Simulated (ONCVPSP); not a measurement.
# An ONCV potential for Tc, from input to tests

Do these settings give a usable potential? It is generated, then checked for transferability, scattering, ghosts and hardness.

Method: ONCVPSP 4.0.1, PBEsol, scalar-relativistic.

### Step 1. Starting point

Typed settings, in words:

```json
{
  "element": "technetium (Tc, Z = 43)",
  "type": "optimised norm-conserving Vanderbilt (ONCV)",
  "frozen core": "[Ar] 3d10",
  "valence charge": "15",
  "reference configuration": "4s2 4p6 4d5 5s1 (charge +1)",
  "partial waves": "4s+5s: rc 2.05 bohr, ncon 4, nbas 7, qcut 6.9 1/bohr, 2 projectors; 4p: rc 1.65 bohr, ncon 3, nbas 8, qcut 10.6 1/bohr, 2 projectors, debl 0.3 Ha; 4d: rc 1.45 bohr, ncon 4, nbas 9, qcut 5.7 1/bohr, local",
  "local potential": "the d channel",
  "core correction": "Teter function fitted to the true core (icmod 2), fcfact 0.75"
}
```

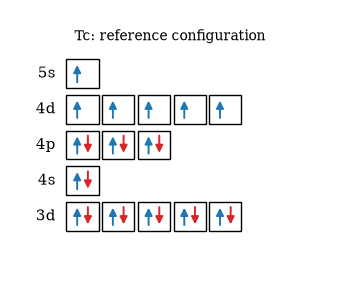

The outer shells as boxes. The arrows follow Hund's rule for the drawing; the calculation itself is spin-unpolarised.

The nodes and maxima of the atom's own shells, from an earlier all-electron run, set the scale for the radii.

All-electron outer shells of the reference configuration (PBEsol, scalar-relativistic, ld1.x):

```csv
shell,level (eV),outermost node (bohr),outermost maximum (bohr)
3d,-257.42,–,0.31
4s,-80.89,0.50,0.95
4p,-52.89,0.51,1.03
4d,-14.12,0.50,1.27
5s,-11.43,1.27,2.62
5p,-6.84,1.44,3.24
```

### Step 2. Generating the potential

Contents of Tc.dat:

```
# ATOM AND REFERENCE CONFIGURATION
# atsym  z   nc   nv     iexc    psfile
  Tc 43.00    6    4  -116133      upf
#
#   n    l    f
    1    0    2.00
    2    0    2.00
    2    1    6.00
    3    0    2.00
    3    1    6.00
    3    2   10.00
    4    0    2.00
    4    1    6.00
    4    2    5.00
    5    0    1.00
#
# PSEUDOPOTENTIAL AND OPTIMIZATION
# lmax
    2
#
#   l,   rc,      ep,       ncon, nbas, qcut
    0    2.05    0.00    4    7    6.90
    1    1.65    0.00    3    8   10.60
    2    1.45    0.00    4    9    5.70
#
# LOCAL POTENTIAL
# lloc, lpopt,  rc(5),   dvloc0
    2    5    1.45    0.00
#
# VANDERBILT-KLEINMAN-BYLANDER PROJECTORs
# l, nproj, debl
    0    2    3.40
    1    2    0.30
    2    0    3.10
#
# MODEL CORE CHARGE
# icmod, fcfact, rcfact
    2    0.75    0.75
#
# LOG DERIVATIVE ANALYSIS
# epsh1, epsh2, depsh
   -4.00    5.00    0.02
#
# OUTPUT GRID
# rlmax, drl
    6.00    0.01
#
# TEST CONFIGURATIONS
# ncnf
    4
# nvcnf
#   n    l    f
    4
    4    0    2.00
    4    1    6.00
    4    2    5.00
    5    0    2.00
#
    4
    4    0    2.00
    4    1    6.00
    4    2    5.00
    5    0    0.00
#
    4
    4    0    2.00
    4    1    6.00
    4    2    4.00
    5    0    0.00
#
    5
    4    0    2.00
    4    1    6.00
    4    2    5.00
    5    0    1.00
    5    1    1.00
#
```

Command:

```sh
$ oncvpsp.x < Tc.dat > Tc.out
```

What the program wrote to Tc.out (without the consistency checks and plot data):

```text
ONCVPSP  (Optimized Norm-Conservinng Vanderbilt PSeudopotential)
scalar-relativistic version 4.0.1

#   n    l    f        energy (Ha)
    1    0    2.00    -7.6672302E+02
    2    0    2.00    -1.0963393E+02
    2    1    6.00    -9.8169809E+01
    3    0    2.00    -1.9316259E+01
    3    1    6.00    -1.5553735E+01
    3    2   10.00    -9.4600178E+00
    4    0    2.00    -2.9728226E+00
    4    1    6.00    -1.9437856E+00
    4    2    5.00    -5.1876032E-01
    5    0    1.00    -4.2007012E-01

Reference configufation results
  iterations    24
  all-electron total energy (Ha)   -4.28304194D+03

Begin loop to  construct optimized pseudo wave functions
and semi-local pseudopoentials for all angular momenta

Calculating optimized projector #   1

 for l=   0

    Fraction of norm inside rc  0.986986
    Optimizing pswf for qcut=   6.90 a_B^-1,  ecut=  23.81 Ha
    Residual kinetic energy error=  8.98D-08 Ha

    Energy error per electron        Cutoff
         Ha          eV             Ha
         0.01000     0.27211        5.12
         0.00100     0.02721       12.35
         0.00010     0.00272       16.11
         0.00001     0.00027       18.80

Calculating optimized projector #   2

 for l=   0

    Fraction of norm inside rc  0.155221
    Optimizing pswf for qcut=   6.90 a_B^-1,  ecut=  23.81 Ha
    Residual kinetic energy error=  5.15D-07 Ha

    Energy error per electron        Cutoff
         Ha          eV             Ha
         0.01000     0.27211        4.51
         0.00100     0.02721       13.13
         0.00010     0.00272       17.48
         0.00001     0.00027       20.49

WARNING wellstate: negative energy specified for n= 5 l=  1
WARNING scattering state with energy  0.25000000
WARNING will be used for the first projector

   Wellstate for l =  1  n =  6
     eigenvalue =   0.2500
     asymptotic potential =   0.7500
     half-point radius =  6.6327

Calculating optimized projector #   1

 for l=   1

    Fraction of norm inside rc  0.873609
    Optimizing pswf for qcut=  10.60 a_B^-1,  ecut=  56.22 Ha
    Residual kinetic energy error=  4.47D-09 Ha

    Energy error per electron        Cutoff
         Ha          eV             Ha
         0.01000     0.27211       20.39
         0.00100     0.02721       30.32
         0.00010     0.00272       37.25
         0.00001     0.00027       42.99

Calculating optimized projector #   2

 for l=   1

    Fraction of norm inside rc  0.034983
    Optimizing pswf for qcut=  10.60 a_B^-1,  ecut=  56.22 Ha
    Residual kinetic energy error=  7.67D-10 Ha

    Energy error per electron        Cutoff
         Ha          eV             Ha
         0.01000     0.27211        8.07
         0.00100     0.02721       22.67
         0.00010     0.00272       32.37
         0.00001     0.00027       39.18

Calculating optimized projector #   1

 for l=   2

    Fraction of norm inside rc  0.448962
    Optimizing pswf for qcut=   5.70 a_B^-1,  ecut=  16.26 Ha
    Residual kinetic energy error=  8.05D-03 Ha

    Energy error per electron        Cutoff
         Ha          eV             Ha
         0.01000     0.27211       15.74
         0.00100     0.02721       52.79
         0.00010     0.00272      138.27
         0.00001     0.00027      158.37

Construct Vanderbilt / Kleinmman-Bylander projectors

B matrix Hermiticity error, ll=   0
   1   2    2.7684E-04

  Orthonormal projector coefficients  7.2425E+00  2.9492E+00

B matrix Hermiticity error, ll=   1
   1   2   -1.6856E-04

  Orthonormal projector coefficients -1.7627E+01  2.6679E+00

Model core correction analysis
  based on d2Exc/dn_idn_j

d2excae - all-electron derivatives

   -3.369706D-02   -3.011613D-02   -1.790131D-02   -2.524374D-03
   -3.011636D-02   -2.836151D-02   -1.923209D-02   -3.239472D-03
   -1.790159D-02   -1.923219D-02   -2.009815D-02   -1.195902D-02
   -2.524099D-03   -3.238581D-03   -1.195338D-02   -3.621103D-02

d2excps - pseudofunction derivatives with no core correction

   -4.904120D-02   -3.275393D-02   -1.819079D-02   -4.329481D-03
   -3.275428D-02   -3.211526D-02   -2.106946D-02   -3.445748D-03
   -1.819081D-02   -2.106962D-02   -2.106328D-02   -1.200595D-02
   -4.331226D-03   -3.444886D-03   -1.200031D-02   -3.639962D-02

rms 2nd derivative error    4.167960E-03

amplitude prefactor, scale prefactor
   22.1446    1.0644

d2excps - pseudofunction derivatives with core correction

   -2.865626D-02   -2.730173D-02   -1.655325D-02   -2.220229D-03
   -2.730155D-02   -3.001054D-02   -2.048321D-02   -2.884283D-03
   -1.655331D-02   -2.048338D-02   -2.095212D-02   -1.182705D-02
   -2.219914D-03   -2.883389D-03   -1.182140D-02   -3.618299D-02

rms 2nd derivative error    1.801753E-03

Pseudoatom total energy  -80.717599

Diagnostic tests using Vanderbilt-Kleinman-Bylander pseudopotentials
  1 or more projectors used as specified by nproj input data

   l    rcore       rmatch      e in        delta e   norm test  slope test

   0   2.0578921   2.1203742  -2.9728226   0.0000017   1.0001603   1.0001402
   0   2.0578921   2.1203742  -0.4200701   0.0000011   1.0000250   1.0000189

   1   1.6591869   1.7095634  -1.9437856  -0.0003205   1.0044037   1.0042570
   1   1.6591869   1.7095634   0.2500000   0.0002456   1.0027142   1.0027142

   2   1.4545871   1.4987515  -0.5187603   0.0000026   1.0000034   1.0000022

 Testing for bound ghosts
   n   l    E NL Schr. Eq   E Basis Diag.   E Cutoff

   1   0       -2.972821       -2.965065     45.24
   2   0       -0.420069       -0.409453     45.24

   2   1       -1.944106       -1.943888    110.33

 Testing for highly-localized positive-energy ghosts
       l    <radius>/rc     E Basis Diag.   E Cutoff

       0        0.941777        5.285217     45.24  WARNING - GHOST(+)

       1        0.376154       -1.285316    110.33  WARNING - GHOST(+)

Test configuration 0

   n   l     f        eae           eps        diff
   1   0  2.0000 -766.72302414
   2   0  2.0000 -109.63392565
   2   1  6.0000  -98.16980861
   3   0  2.0000  -19.31625936
   3   1  6.0000  -15.55373531
   3   2 10.0000   -9.46001777
   4   0  2.0000   -2.97282263   -2.97282093    1.70D-06
   4   1  6.0000   -1.94378563   -1.94410608   -3.20D-04
   4   2  5.0000   -0.51876032   -0.51875773    2.58D-06
   5   0  1.0000   -0.42007012   -0.42006905    1.07D-06

    Total energies and differences
      AE_ref= -4.28304194D+03  AE_tst= -4.28304194D+03  dif=  0.00D+00
      PS_ref= -8.07175985D+01  PS_tst= -8.07175985D+01  dif= -9.95D-14
      PSP excitation error=  9.95D-14

Test configuration 1

   n   l     f        eae           eps        diff
   1   0  2.0000 -766.44335260
   2   0  2.0000 -109.35741242
   2   1  6.0000  -97.89309351
   3   0  2.0000  -19.03907453
   3   1  6.0000  -15.27656580
   3   2 10.0000   -9.18308185
   4   0  2.0000   -2.69432318   -2.69352440    7.99D-04
   4   1  6.0000   -1.66476089   -1.66493892   -1.78D-04
   4   2  5.0000   -0.24514191   -0.24516914   -2.72D-05
   5   0  2.0000   -0.18674847   -0.18671021    3.83D-05

    Total energies and differences
      AE_ref= -4.28304194D+03  AE_tst= -4.28334315D+03  dif= -3.01D-01
      PS_ref= -8.07175985D+01  PS_tst= -8.10188310D+01  dif= -3.01D-01
      PSP excitation error=  2.27D-05

Test configuration 2

   n   l     f        eae           eps        diff
   1   0  2.0000 -767.04442633
   2   0  2.0000 -109.95079525
   2   1  6.0000  -98.48696843
   3   0  2.0000  -19.63370695
   3   1  6.0000  -15.87115593
   3   2 10.0000   -9.77713789
   4   0  2.0000   -3.29052546   -3.29203297   -1.51D-03
   4   1  6.0000   -2.26147630   -2.26215784   -6.82D-04
   4   2  5.0000   -0.82656679   -0.82661802   -5.12D-05

    Total energies and differences
      AE_ref= -4.28304194D+03  AE_tst= -4.28249655D+03  dif=  5.45D-01
      PS_ref= -8.07175985D+01  PS_tst= -8.01720523D+01  dif=  5.46D-01
      PSP excitation error= -1.56D-04

Test configuration 3

   n   l     f        eae           eps        diff
   1   0  2.0000 -767.58333237
   2   0  2.0000 -110.49624298
   2   1  6.0000  -99.03200494
   3   0  2.0000  -20.17318862
   3   1  6.0000  -16.41060957
   3   2 10.0000  -10.31748079
   4   0  2.0000   -3.80680930   -3.80975643   -2.95D-03
   4   1  6.0000   -2.76809172   -2.76890021   -8.08D-04
   4   2  4.0000   -1.29112360   -1.29104949    7.41D-05

    Total energies and differences
      AE_ref= -4.28304194D+03  AE_tst= -4.28144219D+03  dif=  1.60D+00
      PS_ref= -8.07175985D+01  PS_tst= -7.91176251D+01  dif=  1.60D+00
      PSP excitation error= -2.28D-04

Test configuration 4

   n   l     f        eae           eps        diff
   1   0  2.0000 -766.49713647
   2   0  2.0000 -109.40979613
   2   1  6.0000  -97.94549679
   3   0  2.0000  -19.09210851
   3   1  6.0000  -15.32957973
   3   2 10.0000   -9.23597000
   4   0  2.0000   -2.74824300   -2.74809322    1.50D-04
   4   1  6.0000   -1.71878055   -1.71906893   -2.88D-04
   4   2  5.0000   -0.29540988   -0.29546622   -5.63D-05
   5   0  1.0000   -0.22053128   -0.22063240   -1.01D-04
   5   1  1.0000   -0.07727410   -0.07710243    1.72D-04

    Total energies and differences
      AE_ref= -4.28304194D+03  AE_tst= -4.28320343D+03  dif= -1.61D-01
      PS_ref= -8.07175985D+01  PS_tst= -8.08788587D+01  dif= -1.61D-01
      PSP excitation error= -2.33D-04
```

It took 4.1 s on 1 thread, shared host.

The projector energies used in the p channel were -1.944, 0.250 Ha; the program set a typed value aside.

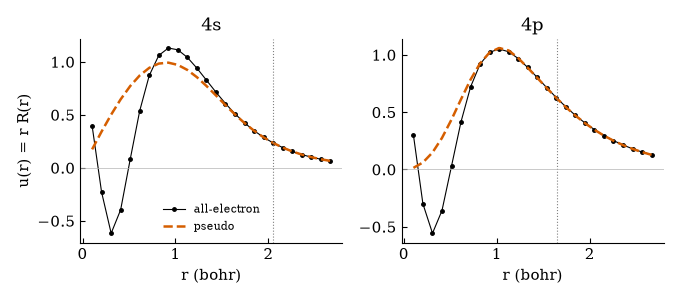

Bound waves of the atom and their pseudo partners (4s, 4p), with the matching radii dotted. The curves join 26 sampled radii, too few to resolve the innermost nodes.

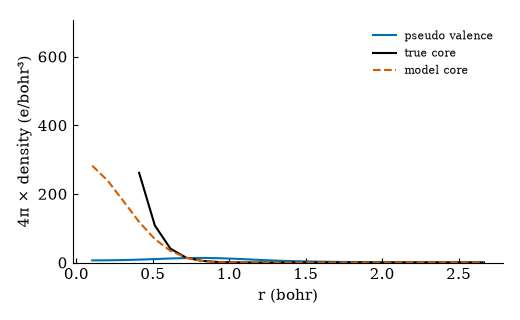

Valence density, true core and model core. The true core is left out near the nucleus, where the program caps it.

### Step 3. Transferability, from the output's test configurations

Energies count from the reference configuration 4s2 4p6 4d5 5s1; the error is all-electron less pseudo.

```csv
valence configuration,charge,ΔE all-electron (eV),error AE − PS (meV)
4s2 4p6 4d5 5s2,0,-8.196,+0.6
4s2 4p6 4d5 5s0,+2,14.841,-4.2
4s2 4p6 4d4 5s0,+3,43.531,-6.2
4s2 4p6 4d5 5s1 5p1,0,-4.394,-6.3
```

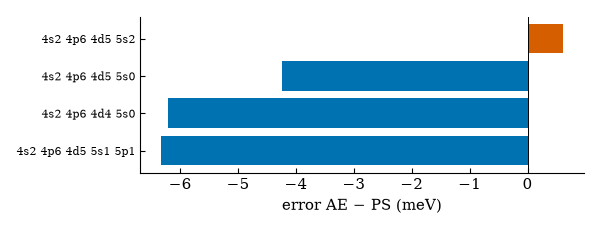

Error of the potential in each test configuration.

### Step 4. Logarithmic derivatives

Taken from the files of the generation run. The phase is arctan(r·R′/R) of the radial function R, unwrapped, with energies in Ha. A pole is an energy at which the radial function vanishes at the test radius. The pseudo phase is shifted by a multiple of π to meet the all-electron one at the reference energy. Levels narrower than the energy grid can be missing from the poles. The last column is the largest difference on the grid between −0.5 and +0.5 Ha.

| channel | radius (bohr) | reference (Ha) | poles AE | poles PS | window around the reference with phases within 0.05 rad (Ha) | largest difference near zero (rad) |
| --- | --- | --- | --- | --- | --- | --- |
| s | 2.08 | -0.42 | -2.87, 2.76 | -2.87, 2.71 | below 4.2 | 0.000 |
| p | 1.68 | -1.94 | -1.20 | -1.44, -1.15 | below -1.5 | 3.142 |
| d | 1.47 | -0.52 | 1.80 | 1.89 | below 4.1 | 0.002 |

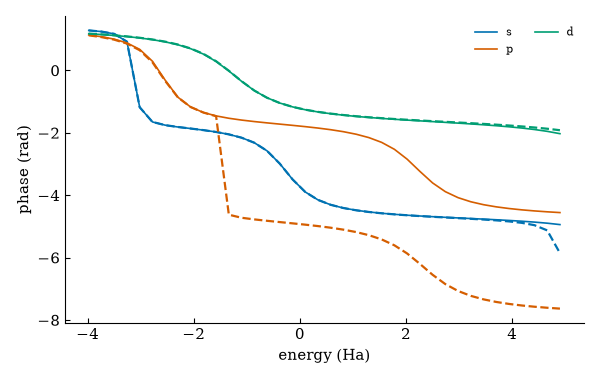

Phases by channel: all-electron solid, pseudo dashed.

### Step 5. Plane-wave cutoff and ghosts

From the same output: the cutoffs (Ha) at which the residual kinetic energy of the hardest occupied pseudo-wave falls to 1 and 0.1 mHa per electron are 53 Ha and 138 Ha.

The program's own ghost test: no bound ghost flagged; GHOST(+) flagged for s at 143.8 eV, p at -35.0 eV.

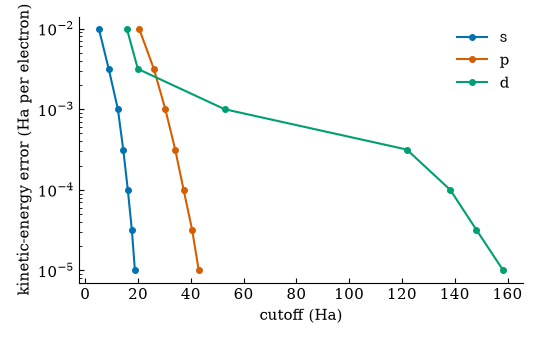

Convergence profile of the first projector's wave in each channel.

### Step 6. What came out

| quantity | value |
| --- | --- |
| cutoffs for 1 and 0.1 mHa per electron, occupied waves | 53 Ha and 138 Ha |
| bound ghosts | none below the valence levels; a pole at negative energy in p is suspect |
| GHOST(+) flags | s at 144 eV, p at -35 eV |
| largest test error (AE − PS) | -6.3 meV, for 4s2 4p6 4d5 5s1 5p1 |
| largest phase difference near zero energy, channels read | 3.142 rad |
| rms error of d²Exc/dn², without and with the model core | 4.17 and 1.80 mHa |
| projector energies reset by the program | p: -1.944, 0.250 Ha |

In words: By total energies transferability is good: the largest error is 6.3 meV on 4.4 eV, for 4s2 4p6 4d5 5s1 5p1. It counts as hard, with 53 Ha needed at the looser tolerance. The tighter tolerance needs 138 Ha, and converged work needs a cutoff nearer that. At the looser tolerance the 4d wave is the slowest; 4p needs 30 Ha. The ghost test, which looks below the valence levels, finds nothing, but the pseudo curve has an extra pole at negative energy (p at -1.44 Ha): a spurious bound state among the atom's levels is likely, and the file can't be cleared. Of the channels read, p scatters worst near zero energy, by up to 3.14 rad. A step near π is an extra or missing state, not a misfit of shape. The pseudo curves have a pole with no partner nearby in the atom's: p at -1.44 Ha. The program also flags highly localised states, GHOST(+) (s, p). These are tests on the free atom; a crystal test is still owed.
